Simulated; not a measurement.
# Be started in the widest void in zincblende BN, 65 atoms, charge +2

How high is the barrier for this jump? The start is relaxed, a band joins it to the far end, and PBEsol and HSE06 are the levels used.

All numbers are computed with an electronic-structure code (PAW, plane waves).

### Step 1. The starting cell

65 atoms (32 B, 32 N, 1 Be); a = 7.212 Å, b = 7.212 Å, c = 7.212 Å, α = 90.00°, β = 90.00°, γ = 90.00°. All atoms were shaken off their sites by about 0.02 Å along each axis. Defect site 1: (0.375, 0.375, 0.375).

Steps to follow: (2) PBEsol relaxation at the single k point (¼, ¼, ¼), on 1 × NVIDIA GB200 with 8 threads of Arm Neoverse-V2; (3) HSE06 single point at the single k point (¼, ¼, ¼), on 1 × NVIDIA GB200 with 8 threads of Arm Neoverse-V2; (4) PBEsol band at the single k point (¼, ¼, ¼), on 1 × NVIDIA GB200 with 8 threads of Arm Neoverse-V2; (5) HSE06 single point at the single k point (¼, ¼, ¼), on 1 × NVIDIA GB200 with 8 threads of Arm Neoverse-V2.

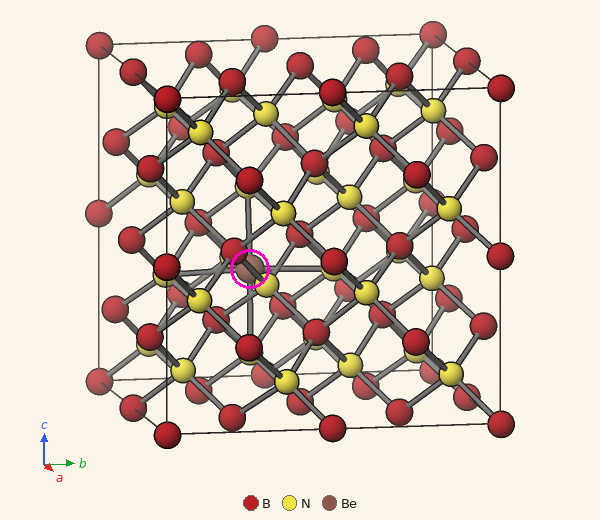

Start, viewed slightly off an axis; boron red, nitrogen yellow, beryllium brown. Rings mark the defect. Atoms on faces are repeated.

### Step 2. Relaxing the atoms with PBEsol

in.yaml reads:

```yaml
crystal:
  lattice:
    - [7.211591, 0.000000, 0.000000]
    - [0.000000, 7.211591, 0.000000]
    - [0.000000, 0.000000, 7.211591]
  atoms:
    - { symbol: B, position: [0.000059, 0.002368, 0.997192] }
    - { symbol: B, position: [0.999346, 0.000410, 0.497370] }
    - { symbol: B, position: [0.996037, 0.498079, 0.000939] }
    - { symbol: B, position: [0.993132, 0.503294, 0.496904] }
    - { symbol: B, position: [0.502324, 0.001187, 0.998577] }
    - { symbol: B, position: [0.499546, 0.996721, 0.498636] }
    - { symbol: B, position: [0.495136, 0.502861, 0.000066] }
    - { symbol: B, position: [0.501571, 0.499836, 0.499828] }
    - { symbol: B, position: [0.248104, 0.248859, 0.002227] }
    - { symbol: B, position: [0.248924, 0.247838, 0.501927] }
    - { symbol: B, position: [0.251147, 0.749182, 0.999285] }
    - { symbol: B, position: [0.254877, 0.750089, 0.499410] }
    - { symbol: B, position: [0.748471, 0.247722, 0.001413] }
    - { symbol: B, position: [0.750598, 0.253064, 0.496607] }
    - { symbol: B, position: [0.747176, 0.749145, 0.000979] }
    - { symbol: B, position: [0.746102, 0.750268, 0.496251] }
    - { symbol: B, position: [0.249856, 0.998623, 0.252144] }
    - { symbol: B, position: [0.252443, 0.000956, 0.750447] }
    - { symbol: B, position: [0.253048, 0.499947, 0.246767] }
    - { symbol: B, position: [0.249211, 0.508232, 0.748499] }
    - { symbol: B, position: [0.750782, 0.000375, 0.249796] }
    - { symbol: B, position: [0.753334, 0.001436, 0.751475] }
    - { symbol: B, position: [0.753898, 0.498703, 0.248467] }
    - { symbol: B, position: [0.749365, 0.494073, 0.750418] }
    - { symbol: B, position: [0.999601, 0.246866, 0.249554] }
    - { symbol: B, position: [0.001831, 0.247977, 0.747950] }
    - { symbol: B, position: [0.998705, 0.747377, 0.250627] }
    - { symbol: B, position: [0.000732, 0.750161, 0.748580] }
    - { symbol: B, position: [0.499906, 0.249753, 0.252754] }
    - { symbol: B, position: [0.498948, 0.250124, 0.750062] }
    - { symbol: B, position: [0.498628, 0.748269, 0.252021] }
    - { symbol: B, position: [0.499777, 0.750239, 0.746806] }
    - { symbol: N, position: [0.122501, 0.125008, 0.124581] }
    - { symbol: N, position: [0.120011, 0.125982, 0.627931] }
    - { symbol: N, position: [0.124791, 0.624742, 0.128106] }
    - { symbol: N, position: [0.125227, 0.628450, 0.620776] }
    - { symbol: N, position: [0.623326, 0.125804, 0.125570] }
    - { symbol: N, position: [0.625577, 0.122634, 0.628233] }
    - { symbol: N, position: [0.628486, 0.626154, 0.125805] }
    - { symbol: N, position: [0.625058, 0.624400, 0.625756] }
    - { symbol: N, position: [0.377581, 0.377586, 0.130946] }
    - { symbol: N, position: [0.375797, 0.369329, 0.627049] }
    - { symbol: N, position: [0.374059, 0.876476, 0.120351] }
    - { symbol: N, position: [0.379427, 0.873082, 0.627688] }
    - { symbol: N, position: [0.878788, 0.384456, 0.124327] }
    - { symbol: N, position: [0.876159, 0.375018, 0.625480] }
    - { symbol: N, position: [0.877997, 0.877494, 0.130885] }
    - { symbol: N, position: [0.874252, 0.872576, 0.622946] }
    - { symbol: N, position: [0.374117, 0.123334, 0.370622] }
    - { symbol: N, position: [0.375943, 0.126859, 0.872921] }
    - { symbol: N, position: [0.377930, 0.627757, 0.373037] }
    - { symbol: N, position: [0.373403, 0.630510, 0.875921] }
    - { symbol: N, position: [0.875320, 0.123623, 0.374039] }
    - { symbol: N, position: [0.879864, 0.125893, 0.875378] }
    - { symbol: N, position: [0.877401, 0.624125, 0.381551] }
    - { symbol: N, position: [0.876006, 0.623644, 0.877745] }
    - { symbol: N, position: [0.125272, 0.374256, 0.376745] }
    - { symbol: N, position: [0.130705, 0.373560, 0.874378] }
    - { symbol: N, position: [0.123755, 0.874226, 0.378184] }
    - { symbol: N, position: [0.126456, 0.871555, 0.874376] }
    - { symbol: N, position: [0.623713, 0.376042, 0.372478] }
    - { symbol: N, position: [0.626890, 0.373580, 0.881960] }
    - { symbol: N, position: [0.625402, 0.871259, 0.376278] }
    - { symbol: N, position: [0.623885, 0.876064, 0.874641] }
    - { symbol: Be, position: [0.375281, 0.376943, 0.380688] }
  symmetry: { detect: false }
kpoints:
  mp_grid: { grid: [1, 1, 1], shift: [0.25, 0.25, 0.25] }
hamiltonian:
  xc: pbesol
total_charge: 2
scf:
  occupations: { method: fermi_dirac, width: 0.01 }
relax:
  f_tol: 0.03
  max_steps: 80
  escape_saddle: false
  adjacent_minimum: "off"
output:
  forces: true
  eigenvalues: true
  populations: true
  charged_corrections: { epsilon: 7.1 }
```

Command:

```bash
$ dft run in.yaml --threads 8 --pin off --max-ram 118750MiB --runs-dir r --events-out ev --progress --plain --backend cuda --devices 0, --max-vram 170GiB
```

Only the run's report was kept, not its log:

```
                           item             value
                    plane waves              7249
                       k points                 1
                          bands               193
                      electrons               256
SCF iterations of the last step                 4
               free energy (eV)       -17194.0788
        E at zero smearing (eV)       -17194.0788
              Fermi energy (eV)            13.852
           largest force (eV/Å)  0.005 on atom 65
             monopole term (eV)             1.596
```

Wall time 4 s (1 × NVIDIA GB200 with 8 threads of Arm Neoverse-V2, shared host); peak host memory 1.6 GiB.

The walk:

```
accepted step  energy change (eV)  largest force component (eV/Å)  SCF cycles
            1               0.000                           5.419           6
            2              -3.105                           2.471           5
            3              -3.898                           0.156           5
            4              -3.901                           0.116           5
            5              -3.904                           0.074           5
            6              -3.905                           0.042           4
            7              -3.906                           0.005           4
```

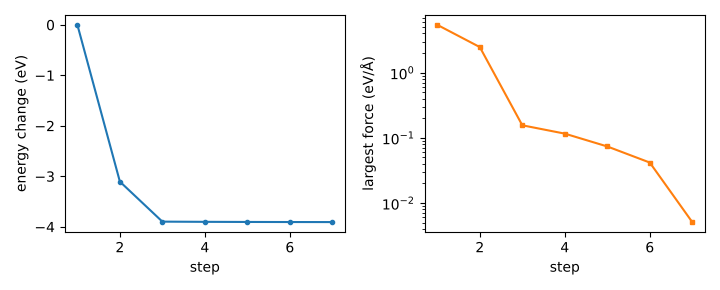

Energy and largest force component along the relaxation.

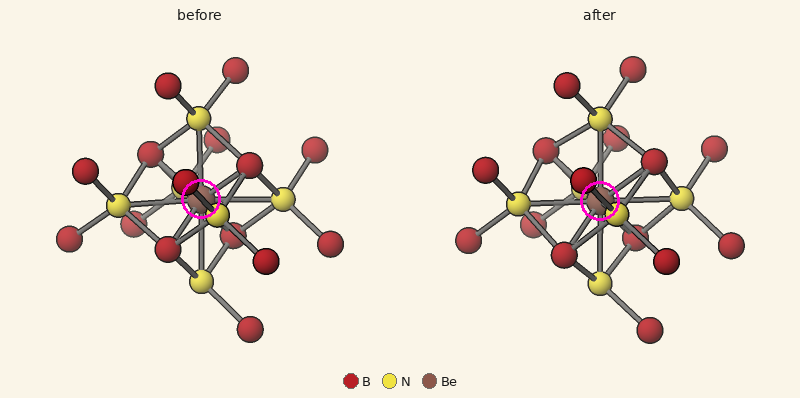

Close-up of the defect before (left) and after (right) the relaxation. The placed atom is ringed.

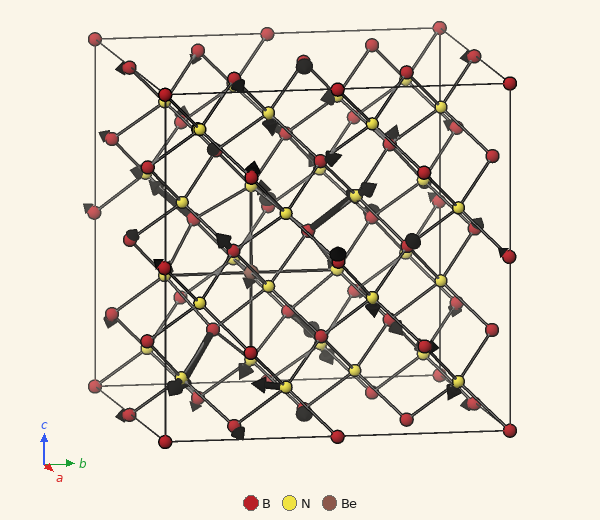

The relaxed cell; black arrows show the larger shifts of the atoms, drawn 10 times longer.

Neighbours of the placed atom Be65, before and after:

```
atom  before (Å)  after (Å)  own shift (Å)
  B8       1.534      1.715          0.160
 B10       1.569      1.717          0.132
 B19       1.580      1.717          0.154
 B29       1.581      1.718          0.165
 N42       1.778      1.800          0.045
 N51       1.810      1.801          0.030
 N61       1.793      1.801          0.027
 N57       1.803      1.810          0.013
```

Spacing of the frontier levels at the single k point (¼, ¼, ¼): 5.67 eV (11.016 to 16.688 eV).

### Step 3. HSE06 single point

in.yaml reads:

```yaml
crystal:
  lattice:
    - [7.211591, 0.000000, 0.000000]
    - [0.000000, 7.211591, 0.000000]
    - [0.000000, 0.000000, 7.211591]
  atoms:
    - { symbol: B, position: [0.999527, 0.999273, 0.999500] }
    - { symbol: B, position: [0.997863, 0.997607, 0.499909] }
    - { symbol: B, position: [0.997870, 0.499682, 0.997840] }
    - { symbol: B, position: [0.998536, 0.502026, 0.502260] }
    - { symbol: B, position: [0.499935, 0.997615, 0.997840] }
    - { symbol: B, position: [0.502285, 0.998277, 0.502258] }
    - { symbol: B, position: [0.502285, 0.502028, 0.998511] }
    - { symbol: B, position: [0.513286, 0.513032, 0.513229] }
    - { symbol: B, position: [0.247760, 0.247506, 0.998265] }
    - { symbol: B, position: [0.237624, 0.237354, 0.511690] }
    - { symbol: B, position: [0.250032, 0.752014, 0.997889] }
    - { symbol: B, position: [0.248036, 0.751525, 0.502267] }
    - { symbol: B, position: [0.752268, 0.249780, 0.997891] }
    - { symbol: B, position: [0.751778, 0.247784, 0.502266] }
    - { symbol: B, position: [0.750572, 0.750317, 0.999701] }
    - { symbol: B, position: [0.752612, 0.752352, 0.500121] }
    - { symbol: B, position: [0.247758, 0.998033, 0.247730] }
    - { symbol: B, position: [0.250032, 0.997657, 0.752247] }
    - { symbol: B, position: [0.237650, 0.511464, 0.237611] }
    - { symbol: B, position: [0.248041, 0.502031, 0.751754] }
    - { symbol: B, position: [0.752269, 0.997662, 0.250004] }
    - { symbol: B, position: [0.750571, 0.999476, 0.750545] }
    - { symbol: B, position: [0.751780, 0.502037, 0.248010] }
    - { symbol: B, position: [0.752610, 0.499893, 0.752583] }
    - { symbol: B, position: [0.998290, 0.247506, 0.247730] }
    - { symbol: B, position: [0.997914, 0.249778, 0.752247] }
    - { symbol: B, position: [0.997915, 0.752015, 0.250005] }
    - { symbol: B, position: [0.999732, 0.750314, 0.750545] }
    - { symbol: B, position: [0.511710, 0.237392, 0.237620] }
    - { symbol: B, position: [0.502290, 0.247786, 0.751751] }
    - { symbol: B, position: [0.502294, 0.751528, 0.248006] }
    - { symbol: B, position: [0.500148, 0.752354, 0.752584] }
    - { symbol: N, position: [0.124949, 0.124695, 0.124921] }
    - { symbol: N, position: [0.121530, 0.121274, 0.629306] }
    - { symbol: N, position: [0.121537, 0.629068, 0.121509] }
    - { symbol: N, position: [0.125181, 0.625434, 0.625662] }
    - { symbol: N, position: [0.629322, 0.121286, 0.121513] }
    - { symbol: N, position: [0.625688, 0.124929, 0.625660] }
    - { symbol: N, position: [0.625688, 0.625435, 0.125153] }
    - { symbol: N, position: [0.629789, 0.629532, 0.629762] }
    - { symbol: N, position: [0.375163, 0.374909, 0.124954] }
    - { symbol: N, position: [0.375650, 0.375394, 0.625686] }
    - { symbol: N, position: [0.375409, 0.875098, 0.125252] }
    - { symbol: N, position: [0.375472, 0.875219, 0.625522] }
    - { symbol: N, position: [0.875353, 0.375153, 0.125253] }
    - { symbol: N, position: [0.875474, 0.375219, 0.625522] }
    - { symbol: N, position: [0.875381, 0.875130, 0.125283] }
    - { symbol: N, position: [0.875516, 0.875261, 0.625535] }
    - { symbol: N, position: [0.375159, 0.124719, 0.375141] }
    - { symbol: N, position: [0.375407, 0.125030, 0.875327] }
    - { symbol: N, position: [0.375655, 0.625456, 0.375627] }
    - { symbol: N, position: [0.375475, 0.625294, 0.875446] }
    - { symbol: N, position: [0.875354, 0.125029, 0.375381] }
    - { symbol: N, position: [0.875379, 0.125060, 0.875357] }
    - { symbol: N, position: [0.875471, 0.625295, 0.375444] }
    - { symbol: N, position: [0.875518, 0.625309, 0.875488] }
    - { symbol: N, position: [0.124977, 0.374905, 0.375137] }
    - { symbol: N, position: [0.125282, 0.375154, 0.875327] }
    - { symbol: N, position: [0.125281, 0.875099, 0.375381] }
    - { symbol: N, position: [0.125312, 0.875127, 0.875356] }
    - { symbol: N, position: [0.625711, 0.375398, 0.375628] }
    - { symbol: N, position: [0.625549, 0.375221, 0.875446] }
    - { symbol: N, position: [0.625549, 0.875218, 0.375443] }
    - { symbol: N, position: [0.625563, 0.875265, 0.875489] }
    - { symbol: Be, position: [0.375975, 0.375744, 0.376030] }
  symmetry: { detect: false }
kpoints:
  mp_grid: { grid: [1, 1, 1], shift: [0.25, 0.25, 0.25] }
hamiltonian:
  xc: hse06
total_charge: 2
scf:
  occupations: { method: fermi_dirac, width: 0.01 }
output:
  forces: true
  eigenvalues: true
  populations: true
  charged_corrections: { epsilon: 7.1 }
  eigenstates: { kpoints: [[0.25, 0.25, 0.25]], e_range: [-6.0, 6.0], localisation: true }
```

Command:

```bash
$ dft run in.yaml --threads 8 --pin off --max-ram 118750MiB --runs-dir r --events-out ev --progress --plain --backend cuda --devices 0, --max-vram 170GiB
```

Only the run's report was kept, not its log:

```
                   item             value
            plane waves              7249
               k points                 1
                  bands               193
              electrons               256
         SCF iterations                14
   outer exchange loops                 2
       free energy (eV)       -17472.1772
E at zero smearing (eV)       -17472.1772
      Fermi energy (eV)            13.794
   largest force (eV/Å)  0.116 on atom 40
     monopole term (eV)             1.596
```

Wall time 5.8 s (1 × NVIDIA GB200 with 8 threads of Arm Neoverse-V2, shared host); peak host memory 2.2 GiB.

Spacing of the frontier levels at the single k point (¼, ¼, ¼): 7.28 eV (10.155 to 17.433 eV).

The states next to the gap (eigenstates.tsv), from the top filled level:

```
level (eV)  spin  filling  atoms sharing it  main element  its share  largest atom
      0.00  both     2.00              48.2             N       0.77             –
      0.00  both     2.00              48.2             N       0.77             –
      7.28  both     0.00              51.7             B       0.61             –
      7.28  both     0.00              51.7             B       0.61             –
      7.46  both     0.00              58.4             B       0.57             –
```

The largest force by HSE06 is 0.12 eV/Å, on N40: the geometry is not this level's minimum.

### Step 4. Elastic band between the two sites

in.yaml, as its differences from that of step 3:

```diff
@@ -75,3 +75,3 @@
 hamiltonian:
-  xc: hse06
+  xc: pbesol
 total_charge: 2
@@ -79,7 +79,72 @@
   occupations: { method: fermi_dirac, width: 0.01 }
-output:
-  forces: true
-  eigenvalues: true
-  populations: true
-  charged_corrections: { epsilon: 7.1 }
-  eigenstates: { kpoints: [[0.25, 0.25, 0.25]], e_range: [-6.0, 6.0], localisation: true }
+neb:
+  images: 5
+  f_tol: 0.06
+  max_iterations: 90
+  relax_end_points: true
+  final_atoms:
+    - { symbol: B, position: [0.999527, 0.999273, 0.999500] }
+    - { symbol: B, position: [0.997863, 0.997607, 0.499909] }
+    - { symbol: B, position: [0.997870, 0.499682, 0.997840] }
+    - { symbol: B, position: [0.998536, 0.502026, 0.502260] }
+    - { symbol: B, position: [0.499935, 0.997615, 0.997840] }
+    - { symbol: B, position: [0.502285, 0.998277, 0.502258] }
+    - { symbol: B, position: [0.502285, 0.502028, 0.998511] }
+    - { symbol: B, position: [0.513286, 0.513032, 0.513229] }
+    - { symbol: B, position: [0.247760, 0.247506, 0.998265] }
+    - { symbol: B, position: [0.237624, 0.237354, 0.511690] }
+    - { symbol: B, position: [0.250032, 0.752014, 0.997889] }
+    - { symbol: B, position: [0.248036, 0.751525, 0.502267] }
+    - { symbol: B, position: [0.752268, 0.249780, 0.997891] }
+    - { symbol: B, position: [0.751778, 0.247784, 0.502266] }
+    - { symbol: B, position: [0.750572, 0.750317, 0.999701] }
+    - { symbol: B, position: [0.752612, 0.752352, 0.500121] }
+    - { symbol: B, position: [0.247758, 0.998033, 0.247730] }
+    - { symbol: B, position: [0.250032, 0.997657, 0.752247] }
+    - { symbol: B, position: [0.237650, 0.511464, 0.237611] }
+    - { symbol: B, position: [0.248041, 0.502031, 0.751754] }
+    - { symbol: B, position: [0.752269, 0.997662, 0.250004] }
+    - { symbol: B, position: [0.750571, 0.999476, 0.750545] }
+    - { symbol: B, position: [0.751780, 0.502037, 0.248010] }
+    - { symbol: B, position: [0.752610, 0.499893, 0.752583] }
+    - { symbol: B, position: [0.998290, 0.247506, 0.247730] }
+    - { symbol: B, position: [0.997914, 0.249778, 0.752247] }
+    - { symbol: B, position: [0.997915, 0.752015, 0.250005] }
+    - { symbol: B, position: [0.999732, 0.750314, 0.750545] }
+    - { symbol: B, position: [0.511710, 0.237392, 0.237620] }
+    - { symbol: B, position: [0.502290, 0.247786, 0.751751] }
+    - { symbol: B, position: [0.502294, 0.751528, 0.248006] }
+    - { symbol: B, position: [0.500148, 0.752354, 0.752584] }
+    - { symbol: N, position: [0.124949, 0.124695, 0.124921] }
+    - { symbol: N, position: [0.121530, 0.121274, 0.629306] }
+    - { symbol: N, position: [0.121537, 0.629068, 0.121509] }
+    - { symbol: N, position: [0.125181, 0.625434, 0.625662] }
+    - { symbol: N, position: [0.629322, 0.121286, 0.121513] }
+    - { symbol: N, position: [0.625688, 0.124929, 0.625660] }
+    - { symbol: N, position: [0.625688, 0.625435, 0.125153] }
+    - { symbol: N, position: [0.629789, 0.629532, 0.629762] }
+    - { symbol: N, position: [0.375163, 0.374909, 0.124954] }
+    - { symbol: N, position: [0.375650, 0.375394, 0.625686] }
+    - { symbol: N, position: [0.375409, 0.875098, 0.125252] }
+    - { symbol: N, position: [0.375472, 0.875219, 0.625522] }
+    - { symbol: N, position: [0.875353, 0.375153, 0.125253] }
+    - { symbol: N, position: [0.875474, 0.375219, 0.625522] }
+    - { symbol: N, position: [0.875381, 0.875130, 0.125283] }
+    - { symbol: N, position: [0.875516, 0.875261, 0.625535] }
+    - { symbol: N, position: [0.375159, 0.124719, 0.375141] }
+    - { symbol: N, position: [0.375407, 0.125030, 0.875327] }
+    - { symbol: N, position: [0.375655, 0.625456, 0.375627] }
+    - { symbol: N, position: [0.375475, 0.625294, 0.875446] }
+    - { symbol: N, position: [0.875354, 0.125029, 0.375381] }
+    - { symbol: N, position: [0.875379, 0.125060, 0.875357] }
+    - { symbol: N, position: [0.875471, 0.625295, 0.375444] }
+    - { symbol: N, position: [0.875518, 0.625309, 0.875488] }
+    - { symbol: N, position: [0.124977, 0.374905, 0.375137] }
+    - { symbol: N, position: [0.125282, 0.375154, 0.875327] }
+    - { symbol: N, position: [0.125281, 0.875099, 0.375381] }
+    - { symbol: N, position: [0.125312, 0.875127, 0.875356] }
+    - { symbol: N, position: [0.625711, 0.375398, 0.375628] }
+    - { symbol: N, position: [0.625549, 0.375221, 0.875446] }
+    - { symbol: N, position: [0.625549, 0.875218, 0.375443] }
+    - { symbol: N, position: [0.625563, 0.875265, 0.875489] }
+    - { symbol: Be, position: [0.500975, 0.500744, 0.251030] }
```

Command:

```bash
$ dft run in.yaml --threads 8 --pin off --max-ram 118750MiB --runs-dir r --events-out ev --progress --plain --backend cuda --devices 0, --max-vram 170GiB
```

Only the run's report was kept, not its log:

```
                           item             value
                    plane waves              7249
                       k points                 1
                          bands               193
                      electrons               256
SCF iterations of the last step                 4
               free energy (eV)       -17193.4531
        E at zero smearing (eV)       -17193.4531
              Fermi energy (eV)            13.543
           largest force (eV/Å)  0.015 on atom 29
```

Run time: 13 s. Hardware: 1 × NVIDIA GB200 with 8 threads of Arm Neoverse-V2, shared host; peak host memory 1.8 GiB.

Images of the final band:

```
image  path (Å)  energy (eV)  Be65: x      y  z (Å)
    0      0.00        0.000    2.711  2.710  2.712
    1      0.24        0.144    2.828  2.826  2.592
    2      0.49        0.451    2.959  2.957  2.459
    3      0.73        0.626    3.095  3.093  2.321
    4      1.05        0.218    3.275  3.273  2.140
    5      1.37       -0.716    3.451  3.449  1.963
    6      1.69       -1.214    3.608  3.606  1.806
```

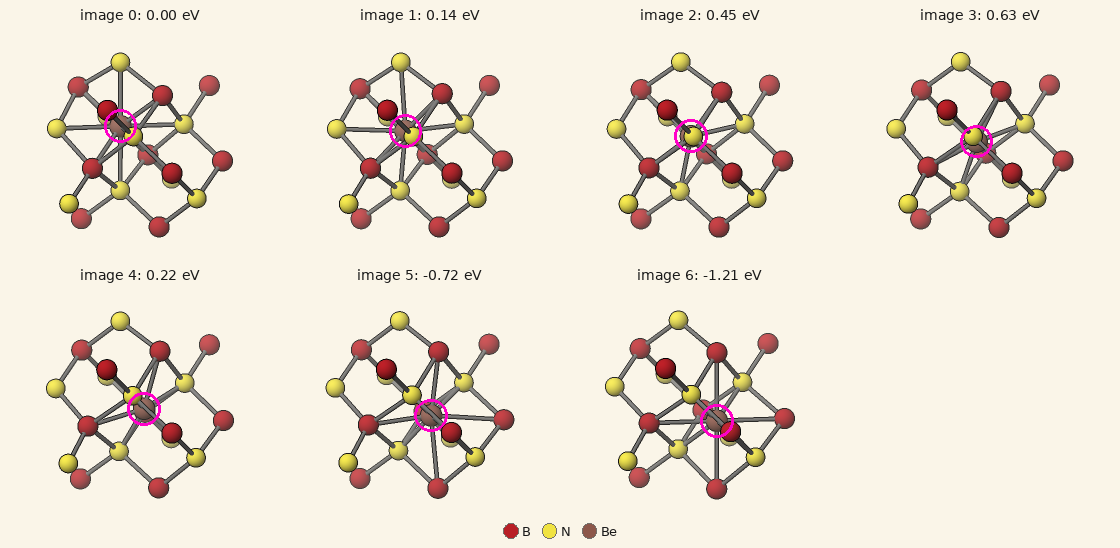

The atoms about the path in each image; Be65 is ringed.

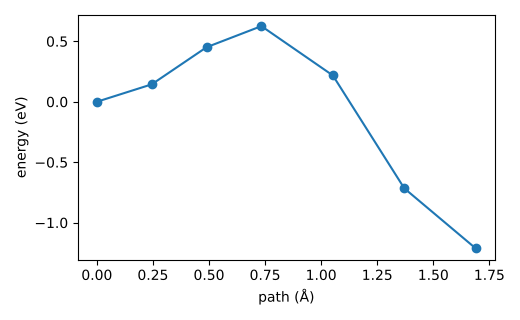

Energy along the path.

At the highest image the nearest atoms to Be65 are N51 at 1.56 Å, N61 at 1.56 Å, N41 at 1.56 Å, B8 at 1.70 Å, B19 at 1.70 Å.

The barrier read from these images is 0.63 eV, at the single k point (¼, ¼, ¼) in a cell of 65 atoms; the order of the top was left open.

(Part 1 of 2 ends here.)
